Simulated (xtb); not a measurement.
**Run report: C4H10Cr, energy and gradient calculation**

The run: energy and gradient calculation of C4H10Cr (Cr(CH)Me3), multiplicity 3, SMILES [CH]#[Cr]([CH3])([CH3])[CH3]. Method and program: GFN0-xTB (xtb 6.7.1).

The geometry is that of the parent species in another charge or spin state. The geometry comes from this level: GFN2-xTB.

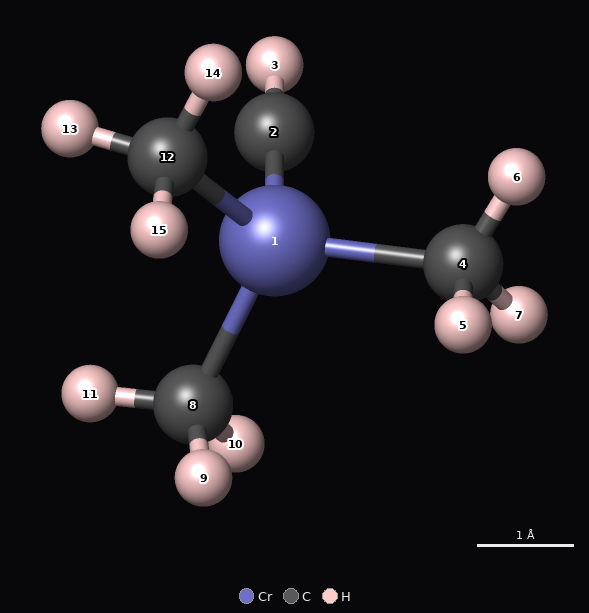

Fig. 1: The structure (ball-and-stick view, seen at a tilt; atoms are numbered from 1 in the order of the input). Sticks mark near contacts. Bond lengths as drawn: C–Cr 1.73 to 2.05 Å and C–H 1.08 to 1.10 Å.

## Input file (coord)
```
$coord angs
     0.0013900    -0.0005400     0.2298900  Cr
    -0.0049300     0.0031300     1.9582300  C
    -0.0033000     0.0087100     3.0389200  H
     1.9735500    -0.0099600    -0.3213900  C
     1.9814400    -0.1232000    -1.4178500  H
     2.5901700    -0.8135700     0.0929500  H
     2.4861300     0.9306600    -0.0863100  H
    -0.9772000     1.7106400    -0.3289100  C
    -0.8725800     1.7799900    -1.4242600  H
    -0.6001000     2.6467100     0.0944300  H
    -2.0502100     1.6741600    -0.1046300  H
    -0.9931600    -1.7032900    -0.3213800  C
    -2.0032500    -1.8225800     0.0828100  H
    -0.4461100    -2.6207000    -0.0730500  H
    -1.0818300    -1.6601600    -1.4194500  H
$end
```

Machine: 1 thread of Intel Xeon @ 2.50GHz (Skylake/Cascade Lake), 16 GiB of memory available, shared host.

Run as:
```bash
xtb coord --gfn0 --json --grad --uhf 2 > run.log
```

## Log
```
* xtb version 6.7.1
   ID    Z sym.   atoms
    1   24 Cr     1
    2    6 C      2, 4, 8, 12
    3    1 H      3, 5-7, 9-11, 13-15

           -------------------------------------------------
          |                Calculation Setup                |
           -------------------------------------------------

          program call               : xtb coord --gfn0 --json --grad --uhf 2
          coordinate file            : coord
          omp threads                :                     1

########################################################################
[WARNING] Please study the warnings concerning your input carefully
-1- prog_main_parseArguments: The use of '--gfn0' is discouraged, please use '--gfn 0' next time
########################################################################

           -------------------------------------------------
          |                 G F N 0 - x T B                 |
           -------------------------------------------------

      * Hamiltonian:
        H0-scaling (s, p, d)           2.000000    2.486800    2.270000
        zeta-weighting                 1.000000
      * Dispersion:
        s8                             2.850000
        a1                             0.800000
        a2                             4.600000
        s9                             0.000000
      * Repulsion:
        kExp                           1.500000
        rExp                           1.000000
      * Coulomb:
        alpha                          0.000000
        third order                    atomic
        anisotropic                    false
      * Polar bond correction:
        rad-shift                      0.053700
        strength                      -0.012900
        en-exp                         3.484700
        en-scale                       0.509700

          ...................................................
          :                      SETUP                      :
          :.................................................:
          :  # basis functions                  46          :
          :  # atomic orbitals                  45          :
          :  # shells                           31          :
          :  # electrons                        32          :
          :  electronic temp.          300.0000000     K    :
          :  accuracy                    1.0000000          :
          :  -> integral cutoff          0.2500000E+02      :
          :  -> integral neglect         0.1000000E-07      :
          ...................................................
  Checking positiv definite overlap ...  done.

         #    Occupation            Energy/Eh            Energy/eV
      -------------------------------------------------------------
         1        2.0000           -0.6194084             -16.8550
       ...           ...                  ...                  ...
        11        2.0000           -0.4816343             -13.1059
        12        2.0000           -0.4384045             -11.9296
        13        2.0000           -0.4383483             -11.9281
        14        2.0000           -0.4277941             -11.6409
        15        1.5049           -0.4064922             -11.0612
        16        1.4951           -0.4064548             -11.0602
        17        0.5242           -0.2963568              -8.0643 (HOMO)
        18        0.4758           -0.2961728              -8.0593 (LUMO)
        19                         -0.2308503              -6.2818
        20                         -0.2223917              -6.0516
        21                         -0.2221728              -6.0456
        22                         -0.1556013              -4.2341
       ...                                ...                  ...
        45                          1.1124596              30.2716
      -------------------------------------------------------------
                  HL-Gap            0.0001840 Eh            0.0050 eV
             Fermi-level            0.0000000 Eh            0.0000 eV

 EHT (total)                   0 d,  0 h,  0 min,  0.006 sec
 EHT setup                      ...        0 min,  0.000 sec (  1.248%)
 Coordination number            ...        0 min,  0.000 sec (  0.777%)
 EEQ model density              ...        0 min,  0.000 sec (  2.724%)
 D4 Dispersion                  ...        0 min,  0.000 sec (  3.098%)
 Integral evaluation            ...        0 min,  0.002 sec ( 27.560%)
 Cholesky factorization         ...        0 min,  0.000 sec (  0.874%)
 Zeroth order Hamiltonian       ...        0 min,  0.001 sec (  9.381%)
 Gradient calculation           ...        0 min,  0.003 sec ( 49.739%)

         :::::::::::::::::::::::::::::::::::::::::::::::::::::
         ::                     SUMMARY                     ::
         :::::::::::::::::::::::::::::::::::::::::::::::::::::
         :: total energy             -16.144275814458 Eh    ::
         :: gradient norm              0.034978089311 Eh/a0 ::
         :: HOMO-LUMO gap              0.005005622275 eV    ::
         ::.................................................::
         :: H0 energy                -16.306865556458 Eh    ::
         :: repulsion energy           0.249744332206 Eh    ::
         :: electrostat energy        -0.082913499364 Eh    ::
         :: -> Gsolv                   0.000000000000 Eh    ::
         ::    -> Gsasa                0.000000000000 Eh    ::
         ::    -> Gshift               0.000000000000 Eh    ::
         :: dispersion energy         -0.004241090842 Eh    ::
         :: short-range corr.          0.000000000000 Eh    ::
         :: add. restraining           0.000000000000 Eh    ::
         :: total charge              -0.000000000000 e     ::
         :::::::::::::::::::::::::::::::::::::::::::::::::::::

           -------------------------------------------------
          |                Property Printout                |
           -------------------------------------------------

    * Orbital Energies and Occupations

         #    Occupation            Energy/Eh            Energy/eV
      -------------------------------------------------------------
         1        2.0000           -0.6194084             -16.8550
       ...           ...                  ...                  ...
         5        2.0000           -0.5265009             -14.3268
         6        2.0000           -0.5260748             -14.3152
         7        2.0000           -0.5260101             -14.3135
         8        2.0000           -0.5243589             -14.2685
         9        2.0000           -0.5243184             -14.2674
        10        2.0000           -0.5218148             -14.1993
        11        2.0000           -0.4816343             -13.1059
        12        2.0000           -0.4384045             -11.9296
        13        2.0000           -0.4383483             -11.9281
        14        2.0000           -0.4277941             -11.6409
        15        1.5049           -0.4064922             -11.0612
        16        1.4951           -0.4064548             -11.0602
        17        0.5242           -0.2963568              -8.0643 (HOMO)
        18        0.4758           -0.2961728              -8.0593 (LUMO)
        19                         -0.2308503              -6.2818
        20                         -0.2223917              -6.0516
        21                         -0.2221728              -6.0456
        22                         -0.1556013              -4.2341
        23                         -0.1555824              -4.2336
        24                         -0.1471674              -4.0046
        25                         -0.1199560              -3.2642
        26                         -0.0898883              -2.4460
        27                         -0.0897941              -2.4434
        28                         -0.0893243              -2.4306
       ...                                ...                  ...
        45                          1.1124596              30.2716
      -------------------------------------------------------------
                  HL-Gap            0.0001840 Eh            0.0050 eV
             Fermi-level            0.0000000 Eh            0.0000 eV

     #   Z          covCN         q      C6AA      α(0)
     1  24 Cr       3.330     1.083   230.056    36.044
     2   6 C        1.781    -0.709    60.216    12.529
     3   1 H        0.926     0.261     0.836     1.430
     4   6 C        3.595    -0.736    45.815     9.896
     5   1 H        0.923     0.155     1.362     1.825
     6   1 H        0.924     0.187     1.165     1.688
     7   1 H        0.924     0.182     1.197     1.711
     8   6 C        3.595    -0.735    45.790     9.893
     9   1 H        0.923     0.155     1.361     1.824
    10   1 H        0.924     0.188     1.163     1.687
    11   1 H        0.924     0.181     1.199     1.713
    12   6 C        3.596    -0.735    45.791     9.893
    13   1 H        0.924     0.187     1.166     1.689
    14   1 H        0.924     0.182     1.195     1.710
    15   1 H        0.923     0.154     1.363     1.826

 Mol. C6AA /au·bohr⁶  :       2853.202710
 Mol. C8AA /au·bohr⁸  :     108244.740982
 Mol. α(0) /au        :         95.355613

Wiberg/Mayer (AO) data.
largest (>0.10) Wiberg bond orders for each atom

 ---------------------------------------------------------------------------
     #   Z sym  total        # sym  WBO       # sym  WBO       # sym  WBO
 ---------------------------------------------------------------------------
     1  24 Cr   3.963 --     2 C    1.613    12 C    0.749     8 C    0.747
                             4 C    0.746
     2   6 C    2.684 --     1 Cr   1.613     3 H    0.977
     3   1 H    1.003 --     2 C    0.977
     4   6 C    3.717 --     6 H    0.977     7 H    0.976     5 H    0.975
                             1 Cr   0.746
     5   1 H    0.988 --     4 C    0.975
     6   1 H    0.987 --     4 C    0.977
     7   1 H    0.987 --     4 C    0.976
     8   6 C    3.719 --    10 H    0.977    11 H    0.976     9 H    0.975
                             1 Cr   0.747
     9   1 H    0.988 --     8 C    0.975
    10   1 H    0.987 --     8 C    0.977
    11   1 H    0.987 --     8 C    0.976
    12   6 C    3.720 --    13 H    0.977    14 H    0.976    15 H    0.975
                             1 Cr   0.749
    13   1 H    0.987 --    12 C    0.977
    14   1 H    0.987 --    12 C    0.976
    15   1 H    0.988 --    12 C    0.975
 ---------------------------------------------------------------------------

Topologies differ in total number of bonds
Writing topology from bond orders to xtbtopo.mol

 dipole moment from electron density (au)
     X       Y       Z
   0.0233  -0.0007  -0.9758  total (Debye):    2.481

           -------------------------------------------------
          | TOTAL ENERGY              -16.144275814458 Eh   |
          | GRADIENT NORM               0.034978089311 Eh/α |
          | HOMO-LUMO GAP               0.005005622275 eV   |
           -------------------------------------------------

------------------------------------------------------------------------
------------------------------------------------------------------------
 total:
 *  cpu-time:     0 d,  0 h,  0 min,  0.019 sec
 * ratio c/w:     1.000 speedup
 SCF:
 *  cpu-time:     0 d,  0 h,  0 min,  0.006 sec
 * ratio c/w:     1.000 speedup
```

## Standard error
```
normal termination of xtb
```

## Summary

| quantity | value |
| --- | --- |
| outcome | converged |
| electrons treated | 32 |
| total energy | −16.144276 hartree |
| dispersion energy | −0.004241 hartree |
| basis functions | 46 |
| largest force | 1.061 eV/Å |
| dipole moment | 2.48 D |
| peak memory | 0.069 GiB |
